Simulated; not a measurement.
**Cl2FH2NZr: molecular dynamics**

Aim: follow the molecule's vibrations and see whether its bonds hold. The start is relaxed first. Runs: 150 steps of 0.25 fs at constant energy, with velocities drawn for 700 K; 40 steps of 3 fs at constant energy, with velocities drawn for 500 K.

Method: RHF/def2-SVP.

**1. The system as given**

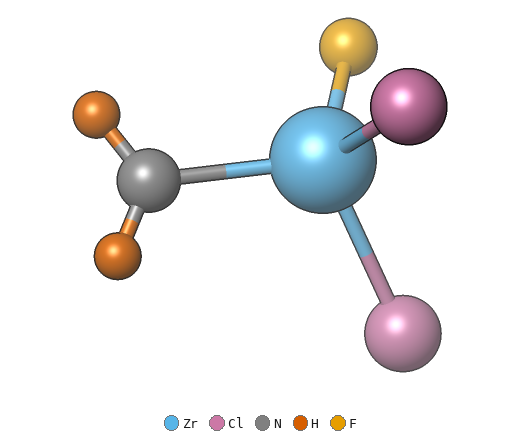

Start, viewed from a chosen angle; zirconium blue, chlorine pink, nitrogen grey, hydrogen orange, fluorine amber.

Structure file:

```xyz
7

Zr    0.0000    0.0000    0.0000
Cl    0.0000    0.0000    2.5200
N     2.0840    0.0000   -0.7359
H     2.5823   -0.9180   -0.9166
H     2.5853    0.9180   -0.9082
Cl   -1.1869    2.0563   -0.8392
F    -0.9326   -1.6157   -0.6593
```

**2. Preparing the start**

Input file input.yaml:

```yaml
crystal:
  periodic: [false, false, false]
  atoms:
    - { symbol: Zr, position_ang: [0.0, 0.0, 0.0] }
    - { symbol: Cl, position_ang: [0.0, 0.0, 2.52] }
    - { symbol: "N", position_ang: [2.084, 0.0, -0.7359] }
    - { symbol: H, position_ang: [2.5823, -0.918, -0.9166] }
    - { symbol: H, position_ang: [2.5853, 0.918, -0.9082] }
    - { symbol: Cl, position_ang: [-1.1869, 2.0563, -0.8392] }
    - { symbol: F, position_ang: [-0.9326, -1.6157, -0.6593] }
basis:
  gaussian: { orbitals: def2-SVP }
hamiltonian:
  xc: hf
relax:
  f_tol: 0.02
  max_steps: 40
```

On the command line:

```bash
$ dft run input.yaml --threads 1 --pin off --max-ram 2048MiB --backend cpu --events-out ev --progress --plain --runs-dir out
```

Log:

```text
Warning: RAYON_NUM_THREADS=1 ignored (pool sized by the plan → 1); use --threads N
The last accepted step is kept in <dir> (removed where the run ends without a failure and the disk answers)
Engine: dft, aarch64-unknown-linux-gnu
Functional definition: HF
  exchange = exact_x
  correlation = 0
1097 factors; integrals over basis functions are off by at most 2.5e-4 eV
mean field evaluation 1: about -30482.0218 eV, gradient 5.1e1 eV
mean field evaluation 2: about -30482.0967 eV, gradient 5.1e1 eV
mean field evaluation 4: about -30488.3707 eV, gradient 2.7e0 eV
mean field evaluation 8: about -30488.4271 eV, gradient 1.8e-1 eV
mean field -30488.42734913 eV, -1120.4290392822 hartree, gradient 2.1e-5 eV, S^2 0.000000; 0 other end points of the search recorded, 0 dependent functions left out
the calculation of the forces begins
reference -30488.42734913 eV, -1120.4290392822 hartree; 32, 32 occupied and 73, 73 virtual orbitals, 1097 factors
relax step   1: F+E_penalty+E_count = -30488.42734913 eV  Δ(F+E_penalty+E_count) = +0.000e0 eV  max|allowed force component| = 2.480e0 eV/Å  Δτ_max = 0.0000 Å  (42 SCF iters, accepted)
these checks for a lower state are left out or cut short: starts, cluster_reference, orbital_swaps, neighbouring_geometries, increment
1097 factors; integrals over basis functions are off by at most 4.2e-4 eV
mean field evaluation 16: about -30489.1493 eV, gradient 8.8e-1 eV
mean field -30489.32354549 eV, -1120.4619738911 hartree, gradient 9.7e-6 eV, S^2 0.000000; 0 other end points of the search recorded, 0 dependent functions left out
the calculation of the forces begins
reference -30489.32354549 eV, -1120.4619738911 hartree; 32, 32 occupied and 73, 73 virtual orbitals, 1097 factors
relax step   2: F+E_penalty+E_count = -30489.32354549 eV  Δ(F+E_penalty+E_count) = -8.962e-1 eV  max|allowed force component| = 2.522e0 eV/Å  Δτ_max = 0.1958 Å  (38 SCF iters, accepted)
these checks for a lower state are left out or cut short: starts, cluster_reference, orbital_swaps, neighbouring_geometries, increment
1097 factors; integrals over basis functions are off by at most 4.0e-4 eV
mean field evaluation 32: about -30489.4699 eV, gradient 9.3e-6 eV
mean field -30489.46987366 eV, -1120.4673513520 hartree, gradient 9.3e-6 eV, S^2 0.000000; 0 other end points of the search recorded, 0 dependent functions left out
the calculation of the forces begins
reference -30489.46987366 eV, -1120.4673513520 hartree; 32, 32 occupied and 73, 73 virtual orbitals, 1097 factors
relax step   3: F+E_penalty+E_count = -30489.46987366 eV  Δ(F+E_penalty+E_count) = -1.463e-1 eV  max|allowed force component| = 2.548e-1 eV/Å  Δτ_max = 0.0943 Å  (40 SCF iters, accepted)
these checks for a lower state are left out or cut short: starts, cluster_reference, orbital_swaps, neighbouring_geometries, increment
1097 factors; integrals over basis functions are off by at most 3.5e-4 eV
mean field -30489.46947971 eV, -1120.4673368748 hartree, gradient 9.8e-6 eV, S^2 0.000000; 0 other end points of the search recorded, 0 dependent functions left out
the calculation of the forces begins
reference -30489.46947971 eV, -1120.4673368748 hartree; 32, 32 occupied and 73, 73 virtual orbitals, 1097 factors
relax step   4: F+E_penalty+E_count = -30489.46947971 eV  Δ(F+E_penalty+E_count) = +3.939e-4 eV  max|allowed force component| = 2.674e-1 eV/Å  Δτ_max = 0.0704 Å  (40 SCF iters, rejected (line search))
these checks for a lower state are left out or cut short: starts, cluster_reference, orbital_swaps, neighbouring_geometries, increment
1097 factors; integrals over basis functions are off by at most 3.8e-4 eV
mean field -30489.47464348 eV, -1120.4675266397 hartree, gradient 9.8e-6 eV, S^2 0.000000; 0 other end points of the search recorded, 0 dependent functions left out
the calculation of the forces begins
reference -30489.47464348 eV, -1120.4675266397 hartree; 32, 32 occupied and 73, 73 virtual orbitals, 1097 factors
relax step   5: F+E_penalty+E_count = -30489.47464348 eV  Δ(F+E_penalty+E_count) = -4.770e-3 eV  max|allowed force component| = 1.126e-1 eV/Å  Δτ_max = 0.0350 Å  (40 SCF iters, accepted)
these checks for a lower state are left out or cut short: starts, cluster_reference, orbital_swaps, neighbouring_geometries, increment
1097 factors; integrals over basis functions are off by at most 3.8e-4 eV
mean field -30489.47600977 eV, -1120.4675768499 hartree, gradient 9.8e-6 eV, S^2 0.000000; 0 other end points of the search recorded, 0 dependent functions left out
the calculation of the forces begins
reference -30489.47600977 eV, -1120.4675768499 hartree; 32, 32 occupied and 73, 73 virtual orbitals, 1097 factors
relax step   6: F+E_penalty+E_count = -30489.47600977 eV  Δ(F+E_penalty+E_count) = -1.366e-3 eV  max|allowed force component| = 7.476e-2 eV/Å  Δτ_max = 0.0381 Å  (40 SCF iters, accepted)
these checks for a lower state are left out or cut short: starts, cluster_reference, orbital_swaps, neighbouring_geometries, increment
1097 factors; integrals over basis functions are off by at most 3.7e-4 eV
mean field evaluation 64: about -30489.4771 eV, gradient 1.2e-2 eV
mean field -30489.47707896 eV, -1120.4676161421 hartree, gradient 9.8e-6 eV, S^2 0.000000; 0 other end points of the search recorded, 0 dependent functions left out
the calculation of the forces begins
reference -30489.47707896 eV, -1120.4676161421 hartree; 32, 32 occupied and 73, 73 virtual orbitals, 1097 factors
relax step   7: F+E_penalty+E_count = -30489.47707896 eV  Δ(F+E_penalty+E_count) = -1.069e-3 eV  max|allowed force component| = 2.613e-1 eV/Å  Δτ_max = 0.1076 Å  (40 SCF iters, accepted)
these checks for a lower state are left out or cut short: starts, cluster_reference, orbital_swaps, neighbouring_geometries, increment
1097 factors; integrals over basis functions are off by at most 3.7e-4 eV
mean field -30489.47901846 eV, -1120.4676874172 hartree, gradient 9.8e-6 eV, S^2 0.000000; 0 other end points of the search recorded, 0 dependent functions left out
the calculation of the forces begins
reference -30489.47901846 eV, -1120.4676874172 hartree; 32, 32 occupied and 73, 73 virtual orbitals, 1097 factors
relax step   8: F+E_penalty+E_count = -30489.47901846 eV  Δ(F+E_penalty+E_count) = -1.939e-3 eV  max|allowed force component| = 4.197e-2 eV/Å  Δτ_max = 0.0083 Å  (42 SCF iters, accepted)
these checks for a lower state are left out or cut short: starts, cluster_reference, orbital_swaps, neighbouring_geometries, increment
1097 factors; integrals over basis functions are off by at most 3.7e-4 eV
mean field -30489.48012938 eV, -1120.4677282427 hartree, gradient 9.8e-6 eV, S^2 0.000000; 0 other end points of the search recorded, 0 dependent functions left out
the calculation of the forces begins
reference -30489.48012938 eV, -1120.4677282427 hartree; 32, 32 occupied and 73, 73 virtual orbitals, 1097 factors
relax step   9: F+E_penalty+E_count = -30489.48012938 eV  Δ(F+E_penalty+E_count) = -1.111e-3 eV  max|allowed force component| = 1.222e-2 eV/Å  Δτ_max = 0.0616 Å  (40 SCF iters, accepted)
these checks for a lower state are left out or cut short: starts, cluster_reference, orbital_swaps, neighbouring_geometries, increment
1097 factors; integrals over basis functions are off by at most 3.7e-4 eV
mean field -30489.47333095 eV, -1120.4674784051 hartree, gradient 9.9e-6 eV, S^2 0.000000; 0 other end points of the search recorded, 0 dependent functions left out
the calculation of the forces begins
reference -30489.47333095 eV, -1120.4674784051 hartree; 32, 32 occupied and 73, 73 virtual orbitals, 1097 factors
relax step  10: F+E_penalty+E_count = -30489.47333095 eV  Δ(F+E_penalty+E_count) = +6.798e-3 eV  max|allowed force component| = 4.931e-1 eV/Å  Δτ_max = 0.1394 Å  (39 SCF iters, rejected (line search))
these checks for a lower state are left out or cut short: starts, cluster_reference, orbital_swaps, neighbouring_geometries, increment
1097 factors; integrals over basis functions are off by at most 3.7e-4 eV
mean field evaluation 96: about -30489.2939 eV, gradient 2.2e0 eV
mean field -30489.48050684 eV, -1120.4677421143 hartree, gradient 9.8e-6 eV, S^2 0.000000; 0 other end points of the search recorded, 0 dependent functions left out
the calculation of the forces begins
reference -30489.48050684 eV, -1120.4677421143 hartree; 32, 32 occupied and 73, 73 virtual orbitals, 1097 factors
relax step  11: F+E_penalty+E_count = -30489.48050684 eV  Δ(F+E_penalty+E_count) = -3.775e-4 eV  max|allowed force component| = 4.319e-2 eV/Å  Δτ_max = 0.0420 Å  (40 SCF iters, accepted)
these checks for a lower state are left out or cut short: starts, cluster_reference, orbital_swaps, neighbouring_geometries, increment
1097 factors; integrals over basis functions are off by at most 3.6e-4 eV
mean field -30489.48046705 eV, -1120.4677406521 hartree, gradient 9.8e-6 eV, S^2 0.000000; 0 other end points of the search recorded, 0 dependent functions left out
the calculation of the forces begins
reference -30489.48046705 eV, -1120.4677406521 hartree; 32, 32 occupied and 73, 73 virtual orbitals, 1097 factors
relax step  12: F+E_penalty+E_count = -30489.48046705 eV  Δ(F+E_penalty+E_count) = +3.979e-5 eV  max|allowed force component| = 7.257e-2 eV/Å  Δτ_max = 0.0421 Å  (41 SCF iters, rejected (line search))
these checks for a lower state are left out or cut short: starts, cluster_reference, orbital_swaps, neighbouring_geometries, increment
1097 factors; integrals over basis functions are off by at most 3.7e-4 eV
mean field -30489.48070742 eV, -1120.4677494853 hartree, gradient 9.8e-6 eV, S^2 0.000000; 0 other end points of the search recorded, 0 dependent functions left out
the calculation of the forces begins
reference -30489.48070742 eV, -1120.4677494853 hartree; 32, 32 occupied and 73, 73 virtual orbitals, 1097 factors
relax step  13: F+E_penalty+E_count = -30489.48070742 eV  Δ(F+E_penalty+E_count) = -2.006e-4 eV  max|allowed force component| = 1.900e-2 eV/Å  Δτ_max = 0.0206 Å  (41 SCF iters, accepted)
these checks for a lower state are left out or cut short: starts, cluster_reference, orbital_swaps, neighbouring_geometries, increment
1097 factors; integrals over basis functions are off by at most 3.6e-4 eV
mean field evaluation 128: about -30489.4808 eV, gradient 1.0e-5 eV
mean field -30489.48077589 eV, -1120.4677520017 hartree, gradient 9.8e-6 eV, S^2 0.000000; 0 other end points of the search recorded, 0 dependent functions left out
the calculation of the forces begins
reference -30489.48077589 eV, -1120.4677520017 hartree; 32, 32 occupied and 73, 73 virtual orbitals, 1097 factors
relax step  14: F+E_penalty+E_count = -30489.48077589 eV  Δ(F+E_penalty+E_count) = -6.848e-5 eV  max|allowed force component| = 2.642e-2 eV/Å  Δτ_max = 0.0306 Å  (41 SCF iters, accepted)
these checks for a lower state are left out or cut short: starts, cluster_reference, orbital_swaps, neighbouring_geometries, increment
1097 factors; integrals over basis functions are off by at most 3.6e-4 eV
mean field -30489.48081169 eV, -1120.4677533173 hartree, gradient 1.2e-5 eV, S^2 0.000000; 0 other end points of the search recorded, 0 dependent functions left out
the calculation of the forces begins
reference -30489.48081169 eV, -1120.4677533173 hartree; 32, 32 occupied and 73, 73 virtual orbitals, 1097 factors
relax step  15: F+E_penalty+E_count = -30489.48081169 eV  Δ(F+E_penalty+E_count) = -3.580e-5 eV  max|allowed force component| = 2.025e-2 eV/Å  Δτ_max = 0.0073 Å  (28 SCF iters, accepted)
these checks for a lower state are left out or cut short: starts, cluster_reference, orbital_swaps, neighbouring_geometries, increment
1097 factors; integrals over basis functions are off by at most 3.6e-4 eV
mean field -30489.48082463 eV, -1120.4677537927 hartree, gradient 2.1e-5 eV, S^2 0.000000; 0 other end points of the search recorded, 0 dependent functions left out
the calculation of the forces begins
reference -30489.48082463 eV, -1120.4677537927 hartree; 32, 32 occupied and 73, 73 virtual orbitals, 1097 factors
relax step  16: F+E_penalty+E_count = -30489.48082463 eV  Δ(F+E_penalty+E_count) = -1.294e-5 eV  max|allowed force component| = 5.592e-3 eV/Å  Δτ_max = 0.0032 Å  (28 SCF iters, accepted)
1097 factors; integrals over basis functions are off by at most 3.6e-4 eV
mean field -30489.48082463 eV, -1120.4677537927 hartree, gradient 2.1e-5 eV, S^2 0.000000; 1 other end points of the search recorded, 0 dependent functions left out
the calculation of the forces begins
reference -30489.48082463 eV, -1120.4677537927 hartree; 32, 32 occupied and 73, 73 virtual orbitals, 1097 factors
Total energy: -30489.48082463 eV, -1120.4677537927 hartree
Atom 0 at     0.040549     0.017064     0.002661 Å, force    -0.001375     0.003805    -0.005592 eV/Å
Atom 1 at     0.052623     0.134778     2.385540 Å, force    -0.000410     0.000356     0.004306 eV/Å
Atom 2 at     1.923752     0.001208    -0.679507 Å, force     0.002994    -0.005439    -0.002965 eV/Å
Atom 3 at     2.329139    -0.742377    -1.225221 Å, force    -0.002191     0.003239     0.001653 eV/Å
Atom 4 at     2.620211     0.715636    -0.543120 Å, force     0.000701     0.001451     0.000960 eV/Å
Atom 5 at    -1.108596     1.919063    -0.866268 Å, force     0.000538     0.000078     0.001293 eV/Å
Atom 6 at    -0.725578    -1.604772    -0.613285 Å, force    -0.000258    -0.003490     0.000345 eV/Å
Dipole moment:     0.618342    -0.089846    -0.269901 e Å
```

Run time: 45 s. Hardware: 1 thread of Arm Neoverse V2, shared host; peak memory 0.22 GiB.

Relaxation path:

```
step  energy from step 1 (eV)  largest force component (eV/Å)
   1                   0.0000                          2.4803
   2                  -0.8962                          2.5219
   3                  -1.0425                          0.2548
  4x                  -1.0421                          0.2674
   5                  -1.0473                          0.1126
   6                  -1.0487                          0.0748
   7                  -1.0497                          0.2613
   8                  -1.0517                          0.0420
   9                  -1.0528                          0.0122
 10x                  -1.0460                          0.4931
  11                  -1.0532                          0.0432
 12x                  -1.0531                          0.0726
  13                  -1.0534                          0.0190
  14                  -1.0534                          0.0264
  15                  -1.0535                          0.0203
  16                  -1.0535                          0.0056
```

Step 1 is the start. 3 steps were tried and not accepted (4, 10, 12; marked x where the table lists them).

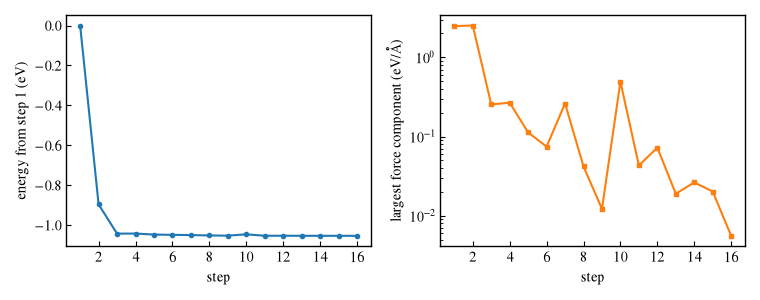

How energy and force went from step to step.

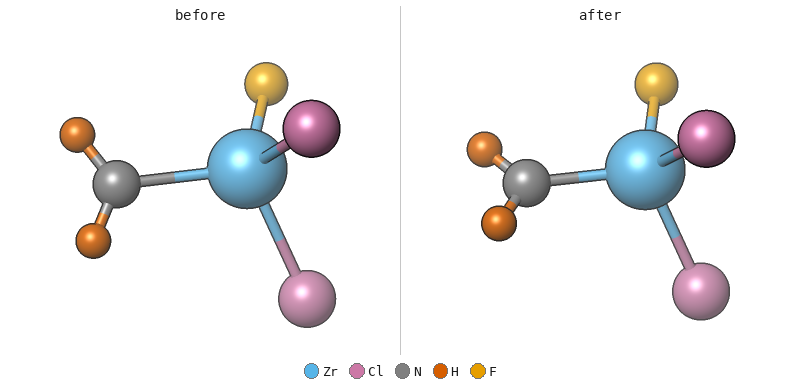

Before and after, at one scale.

After: Bond lengths: Zr1–Cl2 2.386 Å, Zr1–N3 2.003 Å, N3–H4 1.008 Å, N3–H5 1.007 Å, Zr1–Cl6 2.386 Å, Zr1–F7 1.896 Å. Angles: Cl2–Zr1–N3 109.6°, Cl2–Zr1–Cl6 109.1°, Cl2–Zr1–F7 111.6°, N3–Zr1–Cl6 109.6°, N3–Zr1–F7 105.2°, Cl6–Zr1–F7 111.6°, Zr1–N3–H4 124.7°, Zr1–N3–H5 126.8°, H4–N3–H5 108.6°.

**3. Run 1**

150 steps of 0.25 fs at constant energy, with velocities drawn for 700 K, from the relaxed start.

Input file input.yaml:

```yaml
crystal:
  periodic: [false, false, false]
  atoms:
    - { symbol: Zr, position_ang: [0.040549, 0.017064, 0.002661] }
    - { symbol: Cl, position_ang: [0.052623, 0.134778, 2.38554] }
    - { symbol: "N", position_ang: [1.923752, 0.001208, -0.679507] }
    - { symbol: H, position_ang: [2.329139, -0.742377, -1.225221] }
    - { symbol: H, position_ang: [2.620211, 0.715636, -0.54312] }
    - { symbol: Cl, position_ang: [-1.108596, 1.919063, -0.866268] }
    - { symbol: F, position_ang: [-0.725578, -1.604772, -0.613285] }
basis:
  gaussian: { orbitals: def2-SVP }
hamiltonian:
  xc: hf
md:
  timestep: 0.25
  n_steps: 150
  ensemble: nve
  temperature: 700.0
  initial_velocities: maxwell_boltzmann
  seed: 709901
```

On the command line:

```bash
$ dft run input.yaml --threads 1 --pin off --max-ram 2048MiB --backend cpu --events-out ev --progress --plain --runs-dir out
```

Log (excerpt; [...] marks lines left out):

```text
Warning: RAYON_NUM_THREADS=1 ignored (pool sized by the plan → 1); use --threads N
[...]
Functional definition: HF
[...]
1100 factors; integrals over basis functions are off by at most 2.2e-4 eV
[...]
mean field -30489.48082684 eV, -1120.4677538741 hartree, gradient 7.9e-5 eV, S^2 0.000000; 0 other end points of the search recorded, 0 dependent functions left out
[...]
reference -30489.48082684 eV, -1120.4677538741 hartree; 32, 32 occupied and 73, 73 virtual orbitals, 1100 factors
md step     0: t =     0.00 fs  T =   700.0 K  F+E_penalty+E_count = -30489.48082684 eV  E_kin = 0.452410 eV  conserved = -30489.02841685 eV  (40 SCF iters)
[...]
md step    19: t =     4.75 fs  T =   586.4 K  F+E_penalty+E_count = -30489.40733637 eV  E_kin = 0.378990 eV  conserved = -30489.02834596 eV  (40 SCF iters)
[...]
md step    38: t =     9.50 fs  T =   573.7 K  F+E_penalty+E_count = -30489.39913923 eV  E_kin = 0.370801 eV  conserved = -30489.02833789 eV  (41 SCF iters)
[...]
md step    57: t =    14.25 fs  T =   497.3 K  F+E_penalty+E_count = -30489.34971024 eV  E_kin = 0.321424 eV  conserved = -30489.02828576 eV  (41 SCF iters)
[...]
md step    74: t =    18.50 fs  T =   464.2 K  F+E_penalty+E_count = -30489.32830656 eV  E_kin = 0.300017 eV  conserved = -30489.02828928 eV  (41 SCF iters)
md step    75: t =    18.75 fs  T =   456.4 K  F+E_penalty+E_count = -30489.32321707 eV  E_kin = 0.294966 eV  conserved = -30489.02825128 eV  (41 SCF iters)
```

**4. The output, continued: dynamics from the start**

Output, continued (excerpt; [...] marks lines left out):

```text
md step    76: t =    19.00 fs  T =   448.0 K  F+E_penalty+E_count = -30489.31776651 eV  E_kin = 0.289553 eV  conserved = -30489.02821388 eV  (41 SCF iters)
[...]
md step    94: t =    23.50 fs  T =   381.4 K  F+E_penalty+E_count = -30489.27474146 eV  E_kin = 0.246509 eV  conserved = -30489.02823209 eV  (30 SCF iters)
[...]
md step   112: t =    28.00 fs  T =   375.5 K  F+E_penalty+E_count = -30489.27080917 eV  E_kin = 0.242657 eV  conserved = -30489.02815227 eV  (41 SCF iters)
[...]
md step   130: t =    32.50 fs  T =   443.1 K  F+E_penalty+E_count = -30489.31455562 eV  E_kin = 0.286356 eV  conserved = -30489.02819952 eV  (41 SCF iters)
[...]
md step   148: t =    37.00 fs  T =   475.3 K  F+E_penalty+E_count = -30489.33531734 eV  E_kin = 0.307192 eV  conserved = -30489.02812526 eV  (41 SCF iters)
[...]
md step   149: t =    37.25 fs  T =   476.9 K  F+E_penalty+E_count = -30489.33635621 eV  E_kin = 0.308234 eV  conserved = -30489.02812174 eV  (41 SCF iters)
[...]
md step   150: t =    37.50 fs  T =   481.1 K  F+E_penalty+E_count = -30489.33904708 eV  E_kin = 0.310915 eV  conserved = -30489.02813238 eV  (40 SCF iters)
Total energy: -30489.33904708 eV, -1120.4625435641 hartree
Atom 0 at     0.055820     0.001203     0.003301 Å, force    -0.718525     0.939648    -0.189155 eV/Å
Atom 1 at    -0.010400     0.115677     2.369418 Å, force     0.168089    -0.053365     0.205551 eV/Å
Atom 2 at     1.871796     0.118867    -0.795917 Å, force     0.457811     1.241800    -1.473571 eV/Å
Atom 3 at     2.157252     0.751259    -1.568718 Å, force    -0.677017    -0.594270     1.034167 eV/Å
Atom 4 at     2.680145    -0.420199    -0.617342 Å, force     0.712869    -0.761026     0.423343 eV/Å
Atom 5 at    -1.067060     1.956419    -0.879885 Å, force     0.174617    -0.553512     0.118264 eV/Å
Atom 6 at    -0.714563    -1.668407    -0.452874 Å, force    -0.117843    -0.219275    -0.118600 eV/Å
Dipole moment:     0.657213    -0.100158    -0.319581 e Å
```

Wall time 5.9 min (1 thread of Arm Neoverse V2, shared host); peak memory 0.22 GiB.

(Continued in part 2 of 2.)
